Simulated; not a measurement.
**A Zn vacancy in wurtzite ZnO, 95 atoms, charge −2**

How high is the barrier for this jump? The start is relaxed, a band joins it to the far end, and PBEsol and HSE06 are the levels used.

All numbers are computed with an electronic-structure code (PAW, plane waves).

## 1. The system as built

95 atoms (47 Zn, 48 O); a = 9.690 Å, b = 11.189 Å, c = 10.429 Å, α = 90.00°, β = 90.00°, γ = 90.00°. All atoms were shaken off their sites by about 0.02 Å along each axis; atoms next to an added one may be pushed further to make room. Defect site 1: (0.500, 0.417, 0.499).

The runs, in order: (2) PBEsol relaxation at the single k point (¼, ¼, ¼), on 1 × NVIDIA GB200 with 8 threads of Arm Neoverse-V2; (3) HSE06 single point at the single k point (¼, ¼, ¼), on 1 × NVIDIA GB200 with 8 threads of Arm Neoverse-V2; (4) PBEsol band at the single k point (¼, ¼, ¼), on 1 × NVIDIA GB200 with 8 threads of Arm Neoverse-V2; (5) HSE06 single point at the single k point (¼, ¼, ¼), on 1 × NVIDIA GB200 with 8 threads of Arm Neoverse-V2.

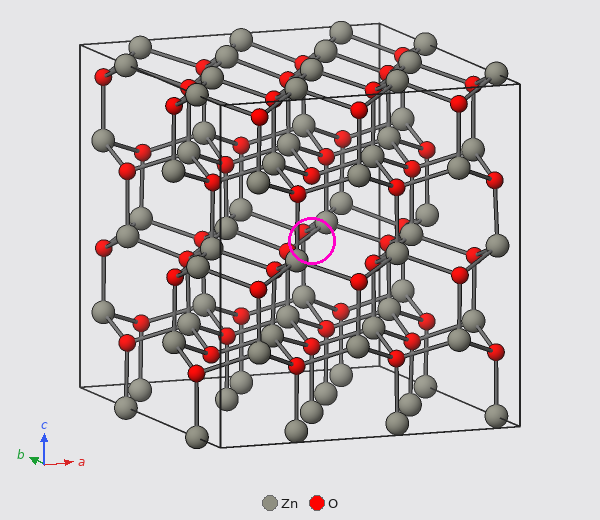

The starting cell, seen slightly off an axis (zinc grey, oxygen red). Rings mark the defect. Atoms on faces are repeated.

## 2. Relaxation of the positions (PBEsol)

in.yaml reads:

```yaml
crystal:
  lattice:
    - [9.689772, 0.000000, 0.000000]
    - [0.000000, 11.188785, 0.000000]
    - [0.000000, 0.000000, 10.429038]
  atoms:
    - { symbol: Zn, position: [0.169320, 0.084522, 0.252110] }
    - { symbol: Zn, position: [0.166386, 0.085006, 0.749225] }
    - { symbol: Zn, position: [0.999838, 0.330232, 0.249658] }
    - { symbol: Zn, position: [0.000524, 0.335357, 0.749237] }
    - { symbol: Zn, position: [0.499300, 0.086447, 0.249402] }
    - { symbol: Zn, position: [0.501940, 0.083821, 0.749303] }
    - { symbol: Zn, position: [0.329153, 0.333842, 0.247559] }
    - { symbol: Zn, position: [0.334397, 0.333511, 0.749846] }
    - { symbol: Zn, position: [0.167789, 0.582136, 0.248297] }
    - { symbol: Zn, position: [0.167615, 0.582995, 0.748805] }
    - { symbol: Zn, position: [0.000625, 0.835028, 0.248310] }
    - { symbol: Zn, position: [0.998002, 0.830546, 0.750648] }
    - { symbol: Zn, position: [0.835077, 0.081651, 0.248555] }
    - { symbol: Zn, position: [0.833843, 0.081040, 0.751061] }
    - { symbol: Zn, position: [0.668371, 0.335007, 0.249738] }
    - { symbol: Zn, position: [0.665770, 0.335266, 0.750392] }
    - { symbol: Zn, position: [0.499673, 0.585797, 0.248086] }
    - { symbol: Zn, position: [0.500442, 0.582110, 0.751426] }
    - { symbol: Zn, position: [0.336404, 0.832543, 0.249091] }
    - { symbol: Zn, position: [0.336066, 0.833617, 0.750944] }
    - { symbol: Zn, position: [0.835256, 0.578644, 0.250685] }
    - { symbol: Zn, position: [0.836868, 0.584836, 0.749290] }
    - { symbol: Zn, position: [0.668821, 0.833497, 0.251737] }
    - { symbol: Zn, position: [0.669659, 0.834455, 0.751752] }
    - { symbol: Zn, position: [0.002935, 0.166466, 0.498390] }
    - { symbol: Zn, position: [0.001528, 0.171028, 0.000533] }
    - { symbol: Zn, position: [0.333242, 0.167404, 0.496479] }
    - { symbol: Zn, position: [0.332885, 0.169599, 0.997774] }
    - { symbol: Zn, position: [0.167102, 0.418320, 0.497318] }
    - { symbol: Zn, position: [0.168183, 0.417650, 0.995874] }
    - { symbol: Zn, position: [0.001021, 0.662682, 0.500179] }
    - { symbol: Zn, position: [0.997060, 0.666605, 0.998879] }
    - { symbol: Zn, position: [0.668177, 0.166557, 0.496779] }
    - { symbol: Zn, position: [0.669612, 0.169257, 0.999614] }
    - { symbol: Zn, position: [0.500040, 0.416997, 0.999335] }
    - { symbol: Zn, position: [0.332740, 0.666576, 0.502458] }
    - { symbol: Zn, position: [0.333286, 0.664923, 0.003196] }
    - { symbol: Zn, position: [0.165198, 0.917260, 0.496952] }
    - { symbol: Zn, position: [0.161783, 0.916005, 0.996750] }
    - { symbol: Zn, position: [0.833145, 0.416525, 0.497889] }
    - { symbol: Zn, position: [0.830034, 0.420412, 0.999897] }
    - { symbol: Zn, position: [0.666177, 0.666147, 0.498844] }
    - { symbol: Zn, position: [0.663700, 0.665526, 0.998945] }
    - { symbol: Zn, position: [0.497959, 0.916052, 0.501988] }
    - { symbol: Zn, position: [0.500067, 0.918063, 0.997363] }
    - { symbol: Zn, position: [0.833559, 0.916883, 0.500018] }
    - { symbol: Zn, position: [0.832446, 0.915653, 0.998522] }
    - { symbol: O, position: [0.998632, 0.168283, 0.187530] }
    - { symbol: O, position: [0.994437, 0.168192, 0.689385] }
    - { symbol: O, position: [0.333650, 0.168971, 0.188631] }
    - { symbol: O, position: [0.336102, 0.166105, 0.690783] }
    - { symbol: O, position: [0.164623, 0.417921, 0.187802] }
    - { symbol: O, position: [0.169623, 0.415284, 0.690912] }
    - { symbol: O, position: [0.000388, 0.664317, 0.189045] }
    - { symbol: O, position: [0.000757, 0.664354, 0.689984] }
    - { symbol: O, position: [0.665785, 0.167327, 0.189808] }
    - { symbol: O, position: [0.666670, 0.167226, 0.689486] }
    - { symbol: O, position: [0.500183, 0.417039, 0.191325] }
    - { symbol: O, position: [0.498587, 0.414581, 0.689673] }
    - { symbol: O, position: [0.333184, 0.663923, 0.188180] }
    - { symbol: O, position: [0.331715, 0.670885, 0.687440] }
    - { symbol: O, position: [0.166101, 0.917800, 0.191217] }
    - { symbol: O, position: [0.169867, 0.914945, 0.689716] }
    - { symbol: O, position: [0.833935, 0.412699, 0.186067] }
    - { symbol: O, position: [0.833677, 0.413369, 0.689804] }
    - { symbol: O, position: [0.666057, 0.666226, 0.188518] }
    - { symbol: O, position: [0.665188, 0.666006, 0.690535] }
    - { symbol: O, position: [0.500222, 0.917417, 0.191361] }
    - { symbol: O, position: [0.499118, 0.916311, 0.689714] }
    - { symbol: O, position: [0.832682, 0.917631, 0.183911] }
    - { symbol: O, position: [0.837652, 0.914875, 0.687966] }
    - { symbol: O, position: [0.166799, 0.085887, 0.436619] }
    - { symbol: O, position: [0.167549, 0.079116, 0.941306] }
    - { symbol: O, position: [0.003240, 0.330118, 0.439827] }
    - { symbol: O, position: [0.001307, 0.333448, 0.939294] }
    - { symbol: O, position: [0.501751, 0.083878, 0.438755] }
    - { symbol: O, position: [0.501848, 0.083517, 0.939720] }
    - { symbol: O, position: [0.337108, 0.331621, 0.439453] }
    - { symbol: O, position: [0.332783, 0.329824, 0.938752] }
    - { symbol: O, position: [0.162866, 0.582706, 0.436976] }
    - { symbol: O, position: [0.169050, 0.584694, 0.937273] }
    - { symbol: O, position: [0.001044, 0.832217, 0.435936] }
    - { symbol: O, position: [0.999843, 0.833033, 0.935342] }
    - { symbol: O, position: [0.839059, 0.084398, 0.436441] }
    - { symbol: O, position: [0.833594, 0.080355, 0.938161] }
    - { symbol: O, position: [0.666907, 0.332343, 0.438243] }
    - { symbol: O, position: [0.666943, 0.332185, 0.943409] }
    - { symbol: O, position: [0.498888, 0.585400, 0.438560] }
    - { symbol: O, position: [0.501248, 0.588058, 0.938739] }
    - { symbol: O, position: [0.331263, 0.833669, 0.440099] }
    - { symbol: O, position: [0.337993, 0.836477, 0.940169] }
    - { symbol: O, position: [0.834098, 0.583178, 0.441722] }
    - { symbol: O, position: [0.833767, 0.585042, 0.937261] }
    - { symbol: O, position: [0.667071, 0.832899, 0.440292] }
    - { symbol: O, position: [0.665758, 0.830423, 0.932766] }
  symmetry: { detect: false }
kpoints:
  mp_grid: { grid: [1, 1, 1], shift: [0.25, 0.25, 0.25] }
hamiltonian:
  xc: pbesol
total_charge: -2
scf:
  occupations: { method: fermi_dirac, width: 0.01 }
relax:
  f_tol: 0.03
  max_steps: 80
  escape_saddle: false
  adjacent_minimum: "off"
output:
  forces: true
  eigenvalues: true
  populations: true
  charged_corrections: { epsilon: 8.3 }
```

The run is started by

```sh
> dft run in.yaml --threads 8 --pin off --max-ram 118750MiB --runs-dir r --events-out ev --progress --plain --backend cuda --devices 0, --max-vram 170GiB
```

Only the run's report was kept, not its log:

```tsv
item	value
plane waves	22135
k points	1
bands	522
electrons	854
SCF iterations of the last step	4
free energy (eV)	-181121.7285
E at zero smearing (eV)	-181121.7285
Fermi energy (eV)	7.979
largest force (eV/Å)	0.016 on atom 35
monopole term (eV)	0.940
```

It took 6.1 s on 1 × NVIDIA GB200 with 8 threads of Arm Neoverse-V2, shared host; peak host memory 2 GiB.

Recorded steps of the relaxation:

```tsv
accepted step	energy change (eV)	largest force component (eV/Å)	SCF cycles
1	0.000	1.492	9
2	-0.962	0.949	6
3	-1.560	0.163	7
4	-1.581	0.169	9
5	-1.597	0.015	7
6	-1.597	0.016	4
```

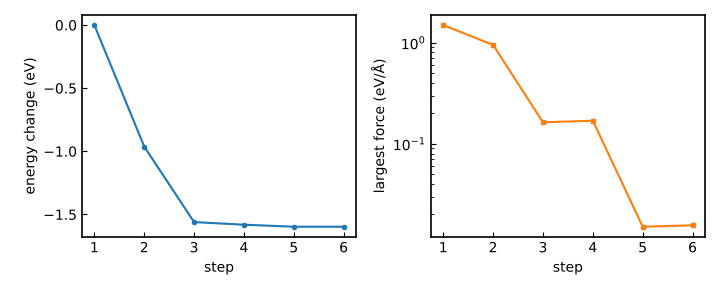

Energy and largest force component along the relaxation.

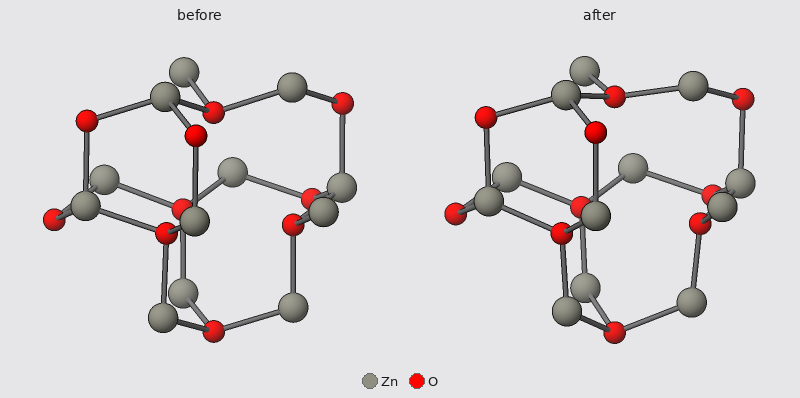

Close-up of the defect before (left) and after (right) the relaxation.

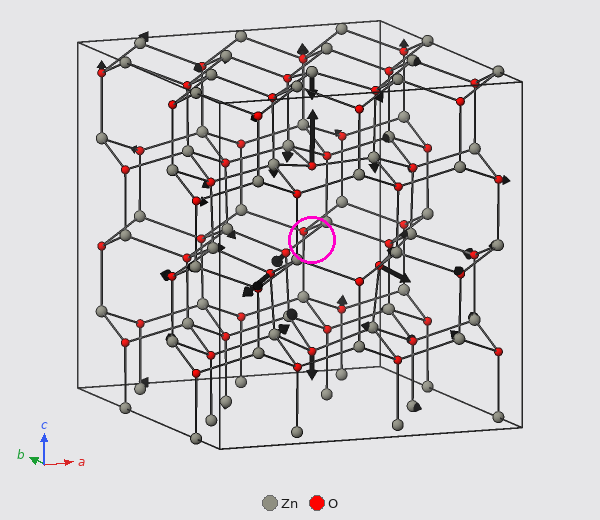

The relaxed cell; black arrows show the larger shifts of the atoms, drawn 7 times longer.

Neighbours of the vacant site, before and after:

```tsv
atom	before (Å)	after (Å)	own shift (Å)
O78	1.946	2.140	0.197
O86	1.978	2.144	0.168
O88	1.991	2.170	0.181
O59	1.986	2.246	0.262
Zn8	3.205	3.150	0.064
Zn18	3.216	3.153	0.081
Zn16	3.204	3.154	0.074
Zn7	3.239	3.158	0.098
```

Top filled level 7.230 eV, lowest empty level 8.728 eV: 1.50 eV apart at the single k point (¼, ¼, ¼). This point lies off Γ, so the spacing can exceed the gap by much.

## 3. Single point with HSE06

in.yaml reads:

```yaml
crystal:
  lattice:
    - [9.689772, 0.000000, 0.000000]
    - [0.000000, 11.188785, 0.000000]
    - [0.000000, 0.000000, 10.429038]
  atoms:
    - { symbol: Zn, position: [0.168488, 0.085238, 0.252083] }
    - { symbol: Zn, position: [0.166660, 0.083969, 0.749383] }
    - { symbol: Zn, position: [0.000460, 0.335010, 0.252434] }
    - { symbol: Zn, position: [0.000486, 0.333972, 0.747750] }
    - { symbol: Zn, position: [0.500472, 0.083323, 0.250623] }
    - { symbol: Zn, position: [0.500476, 0.083695, 0.748201] }
    - { symbol: Zn, position: [0.338244, 0.335322, 0.251279] }
    - { symbol: Zn, position: [0.334952, 0.333453, 0.743689] }
    - { symbol: Zn, position: [0.167819, 0.582387, 0.250309] }
    - { symbol: Zn, position: [0.168061, 0.582593, 0.748687] }
    - { symbol: Zn, position: [0.000441, 0.833795, 0.251143] }
    - { symbol: Zn, position: [0.000428, 0.832555, 0.751702] }
    - { symbol: Zn, position: [0.832442, 0.085225, 0.252095] }
    - { symbol: Zn, position: [0.834307, 0.083900, 0.749375] }
    - { symbol: Zn, position: [0.662800, 0.335294, 0.251301] }
    - { symbol: Zn, position: [0.665959, 0.333365, 0.743608] }
    - { symbol: Zn, position: [0.500451, 0.578685, 0.251266] }
    - { symbol: Zn, position: [0.500344, 0.582555, 0.743703] }
    - { symbol: Zn, position: [0.333934, 0.831226, 0.251964] }
    - { symbol: Zn, position: [0.333604, 0.833579, 0.749675] }
    - { symbol: Zn, position: [0.833027, 0.582363, 0.250264] }
    - { symbol: Zn, position: [0.832785, 0.582591, 0.748674] }
    - { symbol: Zn, position: [0.666918, 0.831202, 0.251944] }
    - { symbol: Zn, position: [0.667245, 0.833514, 0.749660] }
    - { symbol: Zn, position: [0.000210, 0.170098, 0.497641] }
    - { symbol: Zn, position: [0.000263, 0.167708, 0.000839] }
    - { symbol: Zn, position: [0.335539, 0.169737, 0.497563] }
    - { symbol: Zn, position: [0.333666, 0.166628, 0.999082] }
    - { symbol: Zn, position: [0.172968, 0.416105, 0.497592] }
    - { symbol: Zn, position: [0.167237, 0.416189, 0.999267] }
    - { symbol: Zn, position: [0.000239, 0.665717, 0.500687] }
    - { symbol: Zn, position: [0.000241, 0.665702, 0.000998] }
    - { symbol: Zn, position: [0.664936, 0.169763, 0.497555] }
    - { symbol: Zn, position: [0.666890, 0.166618, 0.999085] }
    - { symbol: Zn, position: [0.500329, 0.416623, 0.986742] }
    - { symbol: Zn, position: [0.336214, 0.663570, 0.498290] }
    - { symbol: Zn, position: [0.333782, 0.666489, 0.999321] }
    - { symbol: Zn, position: [0.165842, 0.917132, 0.501047] }
    - { symbol: Zn, position: [0.166923, 0.917034, 0.001730] }
    - { symbol: Zn, position: [0.827445, 0.416157, 0.497690] }
    - { symbol: Zn, position: [0.833276, 0.416173, 0.999199] }
    - { symbol: Zn, position: [0.664270, 0.663472, 0.498308] }
    - { symbol: Zn, position: [0.666711, 0.666480, 0.999276] }
    - { symbol: Zn, position: [0.500275, 0.914014, 0.498995] }
    - { symbol: Zn, position: [0.500254, 0.916367, 0.000900] }
    - { symbol: Zn, position: [0.834599, 0.917090, 0.501012] }
    - { symbol: Zn, position: [0.833576, 0.917025, 0.001737] }
    - { symbol: O, position: [0.000470, 0.167235, 0.189946] }
    - { symbol: O, position: [0.000470, 0.166818, 0.688633] }
    - { symbol: O, position: [0.334617, 0.165257, 0.187229] }
    - { symbol: O, position: [0.333062, 0.164517, 0.688480] }
    - { symbol: O, position: [0.166504, 0.417229, 0.187258] }
    - { symbol: O, position: [0.166145, 0.417113, 0.688459] }
    - { symbol: O, position: [0.000428, 0.667214, 0.189972] }
    - { symbol: O, position: [0.000440, 0.666813, 0.690426] }
    - { symbol: O, position: [0.666336, 0.165221, 0.187205] }
    - { symbol: O, position: [0.667943, 0.164458, 0.688457] }
    - { symbol: O, position: [0.500484, 0.416693, 0.178409] }
    - { symbol: O, position: [0.500510, 0.416811, 0.714591] }
    - { symbol: O, position: [0.332367, 0.666634, 0.187316] }
    - { symbol: O, position: [0.332334, 0.668438, 0.688874] }
    - { symbol: O, position: [0.167331, 0.917208, 0.190610] }
    - { symbol: O, position: [0.165974, 0.916540, 0.691026] }
    - { symbol: O, position: [0.834462, 0.417216, 0.187185] }
    - { symbol: O, position: [0.834830, 0.417104, 0.688502] }
    - { symbol: O, position: [0.668501, 0.666609, 0.187265] }
    - { symbol: O, position: [0.668497, 0.668362, 0.688870] }
    - { symbol: O, position: [0.500444, 0.915388, 0.189966] }
    - { symbol: O, position: [0.500461, 0.916121, 0.689405] }
    - { symbol: O, position: [0.833554, 0.917176, 0.190601] }
    - { symbol: O, position: [0.834913, 0.916481, 0.690990] }
    - { symbol: O, position: [0.165000, 0.081822, 0.440456] }
    - { symbol: O, position: [0.165793, 0.082690, 0.939141] }
    - { symbol: O, position: [0.000216, 0.336131, 0.440386] }
    - { symbol: O, position: [0.000286, 0.333133, 0.937617] }
    - { symbol: O, position: [0.500285, 0.080349, 0.439575] }
    - { symbol: O, position: [0.500271, 0.082124, 0.938033] }
    - { symbol: O, position: [0.320268, 0.325408, 0.431253] }
    - { symbol: O, position: [0.329918, 0.331033, 0.937866] }
    - { symbol: O, position: [0.165850, 0.584541, 0.439347] }
    - { symbol: O, position: [0.166357, 0.583635, 0.938341] }
    - { symbol: O, position: [0.000247, 0.832449, 0.440300] }
    - { symbol: O, position: [0.000264, 0.833053, 0.941115] }
    - { symbol: O, position: [0.835539, 0.081756, 0.440458] }
    - { symbol: O, position: [0.834765, 0.082662, 0.939115] }
    - { symbol: O, position: [0.680277, 0.325381, 0.431315] }
    - { symbol: O, position: [0.670625, 0.330993, 0.937810] }
    - { symbol: O, position: [0.500185, 0.599884, 0.430880] }
    - { symbol: O, position: [0.500221, 0.587458, 0.937834] }
    - { symbol: O, position: [0.330874, 0.835040, 0.440448] }
    - { symbol: O, position: [0.332939, 0.834370, 0.939329] }
    - { symbol: O, position: [0.834600, 0.584498, 0.439312] }
    - { symbol: O, position: [0.834139, 0.583618, 0.938331] }
    - { symbol: O, position: [0.669574, 0.834930, 0.440433] }
    - { symbol: O, position: [0.667573, 0.834350, 0.939301] }
  symmetry: { detect: false }
kpoints:
  mp_grid: { grid: [1, 1, 1], shift: [0.25, 0.25, 0.25] }
hamiltonian:
  xc: hse06
total_charge: -2
scf:
  occupations: { method: fermi_dirac, width: 0.01 }
output:
  forces: true
  eigenvalues: true
  populations: true
  charged_corrections: { epsilon: 8.3 }
  eigenstates: { kpoints: [[0.25, 0.25, 0.25]], e_range: [-6.0, 6.0], localisation: true }
```

The run is started by

```sh
> dft run in.yaml --threads 8 --pin off --max-ram 118750MiB --runs-dir r --events-out ev --progress --plain --backend cuda --devices 0, --max-vram 170GiB
```

The log of this run was not kept. Its report gave:

```tsv
item	value
plane waves	22135
k points	1
bands	522
electrons	854
SCF iterations	20
outer exchange loops	2
free energy (eV)	-183223.1019
E at zero smearing (eV)	-183223.1019
Fermi energy (eV)	7.730
largest force (eV/Å)	0.074 on atom 8
monopole term (eV)	0.940
```

It took 36 s on 1 × NVIDIA GB200 with 8 threads of Arm Neoverse-V2, shared host; peak host memory 4.7 GiB.

Top filled level 6.162 eV, lowest empty level 9.298 eV: 3.14 eV apart at the single k point (¼, ¼, ¼). This point lies off Γ, so the spacing can exceed the gap by much.

Frontier states and how far they spread:

```tsv
level (eV)	spin	filling	atoms sharing it	main element	its share	largest atom
-0.58	both	2.00	34.8	O	0.73	O59 (0.11)
-0.51	both	2.00	17.4	O	0.77	O86 (0.16)
-0.46	both	2.00	33.2	O	0.75	–
-0.43	both	2.00	37.8	O	0.75	–
-0.23	both	2.00	6.7	O	0.83	O59 (0.33)
-0.14	both	2.00	7.7	O	0.82	O88 (0.32)
0.00	both	2.00	6.8	O	0.83	O86 (0.30)
3.14	both	0.00	92.9	O	0.52	–
```

The largest force by HSE06 is only 0.07 eV/Å (on Zn8), so the positions lie close to this level's own in this cell.

[end of part 1 of 2]
